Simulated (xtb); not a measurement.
C3H7As: geometry relaxation (part 1 of 3)

- system: C3H7As, SMILES C1C[AsH]C1
- method: GFN2-xTB (xtb 6.7.1)

The geometry comes from this level: GFN2-xTB.

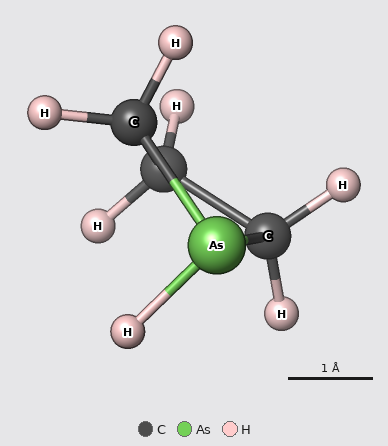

*The structure as given in the input (ball-and-stick view, seen at a tilt).*

### The input (input.xyz)
```
11
start
C     -0.232570    -0.656480    -0.453260
C     -1.077230     0.270300     0.426300
As     0.545430     1.235810     1.072200
C      1.001840     0.239100    -0.595400
H     -0.699520    -0.960380    -1.394120
H      0.026380    -1.560680     0.101550
H     -1.690150     0.941510    -0.178870
H     -1.717140    -0.225390     1.156430
H      0.970710     0.094400     1.972840
H      1.958570    -0.280500    -0.649230
H      0.913680     0.902320    -1.458430
```

Run on 1 thread of Intel Xeon @ 2.50GHz (Skylake/Cascade Lake), 128 GiB of memory available, shared host.

Command:
```bash
xtb input.xyz --ohess vtight --gfn 2 --parallel 1 > input.out 2> xtb.err
```

### Log
```
* xtb version 6.7.1
   ID    Z sym.   atoms
    1    6 C      1, 2, 4
    2   33 As     3
    3    1 H      5-11

           -------------------------------------------------
          |                Calculation Setup                |
           -------------------------------------------------

          program call               : xtb input.xyz --ohess vtight --gfn 2 --parallel 1
          coordinate file            : input.xyz
          omp threads                :                     1

molecular fragmentation (1/2 indicates fragments):
11111211211
# atoms in fragment 1/2:     9     2
 fragment masses (1/2) :      115.99        2.02
CMA distance (Bohr)    :   3.006
constraining FC (au)   :  0.0500

           -------------------------------------------------
          |                 G F N 2 - x T B                 |
           -------------------------------------------------

      * Hamiltonian:
        H0-scaling (s, p, d)           1.850000    2.230000    2.230000
        zeta-weighting                 0.500000
      * Dispersion:
        s8                             2.700000
        a1                             0.520000
        a2                             5.000000
        s9                             5.000000
      * Repulsion:
        kExp                           1.500000    1.000000
        rExp                           1.000000
      * Coulomb:
        alpha                          2.000000
        third order                    shell-resolved
        anisotropic                    true
        a3                             3.000000
        a5                             4.000000
        cn-shift                       1.200000
        cn-exp                         4.000000
        max-rad                        5.000000

          ...................................................
          :                      SETUP                      :
          :.................................................:
          :  # basis functions                  29          :
          :  # atomic orbitals                  28          :
          :  # shells                           16          :
          :  # electrons                        24          :
          :  max. iterations                   250          :
          :  Hamiltonian                  GFN2-xTB          :
          :  restarted?                      false          :
          :  GBSA solvation                  false          :
          :  PC potential                    false          :
          :  electronic temp.          300.0000000     K    :
          :  accuracy                    1.0000000          :
          :  -> integral cutoff          0.2500000E+02      :
          :  -> integral neglect         0.1000000E-07      :
          :  -> SCF convergence          0.1000000E-05 Eh   :
          :  -> wf. convergence          0.1000000E-03 e    :
          :  Broyden damping             0.4000000          :
          :  net charge                          0          :
          :  unpaired electrons                  0          :
          ...................................................

 iter      E             dE          RMSdq      gap      omega  full diag
   1    -12.4121139 -0.124121E+02  0.382E+00    5.26       0.0  T
   2    -12.4450102 -0.328963E-01  0.432E+00    5.38       1.0  T
   3    -12.4609784 -0.159682E-01  0.269E+00    5.36       1.0  T
   4    -12.4640952 -0.311682E-02  0.932E-01    5.35       1.0  T
   5    -12.4639987  0.965608E-04  0.643E-01    5.37       1.0  T
   6    -12.4643492 -0.350515E-03  0.180E-01    5.37       1.0  T
   7    -12.4643955 -0.462608E-04  0.632E-02    5.36       1.0  T
   8    -12.4644129 -0.174083E-04  0.101E-02    5.36       3.0  T
   9    -12.4644130 -0.188537E-06  0.385E-03    5.36       7.8  T
  10    -12.4644131 -0.424770E-07  0.115E-03    5.36      26.2  T
  11    -12.4644131 -0.519309E-09  0.145E-04    5.36     208.3  T
  12    -12.4644131 -0.445102E-10  0.788E-05    5.36     382.7  T

   *** convergence criteria satisfied after 12 iterations ***

         #    Occupation            Energy/Eh            Energy/eV
      -------------------------------------------------------------
         1        2.0000           -0.6245731             -16.9955
       ...           ...                  ...                  ...
         6        2.0000           -0.4962126             -13.5026
         7        2.0000           -0.4693770             -12.7724
         8        2.0000           -0.4505425             -12.2599
         9        2.0000           -0.4398041             -11.9677
        10        2.0000           -0.4158099             -11.3148
        11        2.0000           -0.4014365             -10.9236
        12        2.0000           -0.3795027             -10.3268 (HOMO)
        13                         -0.1826009              -4.9688 (LUMO)
        14                         -0.1536432              -4.1808
        15                          0.0261836               0.7125
        16                          0.0320168               0.8712
        17                          0.0541485               1.4735
       ...                                ...                  ...
        28                          0.8257928              22.4710
      -------------------------------------------------------------
                  HL-Gap            0.1969018 Eh            5.3580 eV
             Fermi-level           -0.2810518 Eh           -7.6478 eV

 SCC (total)                   0 d,  0 h,  0 min,  0.007 sec
 SCC setup                      ...        0 min,  0.000 sec (  1.143%)
 Dispersion                     ...        0 min,  0.000 sec (  0.703%)
 classical contributions        ...        0 min,  0.000 sec (  0.260%)
 integral evaluation            ...        0 min,  0.001 sec ( 12.733%)
 iterations                     ...        0 min,  0.004 sec ( 53.425%)
 molecular gradient             ...        0 min,  0.002 sec ( 30.267%)
 printout                       ...        0 min,  0.000 sec (  1.287%)

         :::::::::::::::::::::::::::::::::::::::::::::::::::::
         ::                     SUMMARY                     ::
         :::::::::::::::::::::::::::::::::::::::::::::::::::::
         :: total energy             -12.323912214639 Eh    ::
         :: gradient norm              0.000256812456 Eh/a0 ::
         :: HOMO-LUMO gap              5.357971010416 eV    ::
         ::.................................................::
         :: SCC energy               -12.464410040761 Eh    ::
         :: -> isotropic ES            0.001817086668 Eh    ::
         :: -> anisotropic ES          0.000990012100 Eh    ::
         :: -> anisotropic XC          0.005528778607 Eh    ::
         :: -> dispersion             -0.006401540678 Eh    ::
         :: repulsion energy           0.140497826123 Eh    ::
         :: add. restraining           0.000000000000 Eh    ::
         :: total charge               0.000000000000 e     ::
         :::::::::::::::::::::::::::::::::::::::::::::::::::::

      -----------------------------------------------------------
     |                   =====================                   |
     |                        A N C O P T                        |
     |                   =====================                   |
     |               Approximate Normal Coordinate               |
     |                Rational Function Optimizer                |
      -----------------------------------------------------------
      -----------------------------------------------------------
     |                   =====================                   |
     |                        A N C O P T                        |
     |                   =====================                   |
     |               Approximate Normal Coordinate               |
     |                Rational Function Optimizer                |
      -----------------------------------------------------------

          ...................................................
          :                      SETUP                      :
          :.................................................:
          :   optimization level         verytight          :
          :   max. optcycles                   220          :
          :   ANC micro-cycles                  20          :
          :   degrees of freedom                27          :
          :.................................................:
          :   RF solver                   davidson          :
          :   write xtbopt.log                true          :
          :   linear?                        false          :
          :   energy convergence         0.1000000E-06 Eh   :
          :   grad. convergence          0.2000000E-03 Eh/α :
          :   maxmium RF displ.          1.0000000          :
          :   Hlow (freq-cutoff)         0.1000000E-01      :
          :   Hmax (freq-cutoff)         5.0000000          :
          :   S6 in model hess.         20.0000000          :
          ...................................................

generating ANC from exact Hessian ...
Using Lindh-Hessian (1995)
 Shifting diagonal of input Hessian by    5.0529772844912406E-003
 Lowest  eigenvalues of input Hessian
    0.000000    0.000000    0.000000    0.000000    0.000000    0.000000
    0.010000    0.010614    0.015138    0.032960    0.033568    0.038342
    0.046788    0.048130    0.051950    0.061559    0.081069    0.097817
 Highest eigenvalues
    0.889714    1.031778    1.061335    1.153939    1.169154    1.266306

........................................................................
.............................. CYCLE    1 ..............................
........................................................................

 iter      E             dE          RMSdq      gap      omega  full diag
   1    -12.4644131 -0.124644E+02  0.171E-05    5.36       0.0  T
   2    -12.4644131 -0.603961E-13  0.124E-05    5.36    2422.7  T
   3    -12.4644131  0.124345E-13  0.633E-06    5.36    4766.4  T
     SCC iter.                  ...        0 min,  0.001 sec
     gradient                   ...        0 min,  0.002 sec
 * total energy  :   -12.3239122 Eh     change       -0.1379696E-10 Eh
   gradient norm :     0.0002567 Eh/α   predicted     0.0000000E+00 (-100.00%)
   displ. norm   :     0.0043284 α      lambda       -0.2472463E-06
   maximum displ.:     0.0031410 α      in ANC's #2, #5, #3, ...

........................................................................
.............................. CYCLE    2 ..............................
........................................................................

 iter      E             dE          RMSdq      gap      omega  full diag
   1    -12.4644467 -0.124644E+02  0.885E-03    5.36       0.0  T
   2    -12.4644467 -0.396466E-08  0.507E-03    5.36       5.9  T
   3    -12.4644467  0.186257E-08  0.145E-03    5.36      20.8  T
   4    -12.4644467 -0.293930E-08  0.396E-04    5.36      76.1  T
   5    -12.4644467 -0.212896E-10  0.232E-04    5.36     129.7  T
     SCC iter.                  ...        0 min,  0.002 sec
     gradient                   ...        0 min,  0.002 sec
 * total energy  :   -12.3239122 Eh     change        0.6206735E-08 Eh
   gradient norm :     0.0001530 Eh/α   predicted    -0.1222754E-06 (*******%)
   displ. norm   :     0.0037175 α      lambda       -0.2254650E-06
   maximum displ.:     0.0026319 α      in ANC's #3, #1, #2, ...

........................................................................
.............................. CYCLE    3 ..............................
........................................................................

 iter      E             dE          RMSdq      gap      omega  full diag
   1    -12.4644565 -0.124645E+02  0.861E-03    5.36       0.0  T
   2    -12.4644565 -0.111768E-08  0.494E-03    5.36       6.1  T
   3    -12.4644565  0.141193E-08  0.958E-04    5.36      31.5  T
   4    -12.4644565 -0.186435E-08  0.424E-04    5.36      71.0  T
     SCC iter.                  ...        0 min,  0.001 sec
     gradient                   ...        0 min,  0.002 sec
 * total energy  :   -12.3239123 Eh     change       -0.1023088E-06 Eh
   gradient norm :     0.0001458 Eh/α   predicted    -0.1131077E-06 (  10.56%)
   displ. norm   :     0.0016737 α      lambda       -0.8721612E-07
   maximum displ.:     0.0009996 α      in ANC's #1, #14, #10, ...

........................................................................
.............................. CYCLE    4 ..............................
........................................................................
```

Run time: the xtb run behind this (11 atoms in its input) took 0.56 s of wall time on one thread of Intel Xeon Platinum 8259CL (Skylake/Cascade Lake). The machine was shared, so the time is rough.
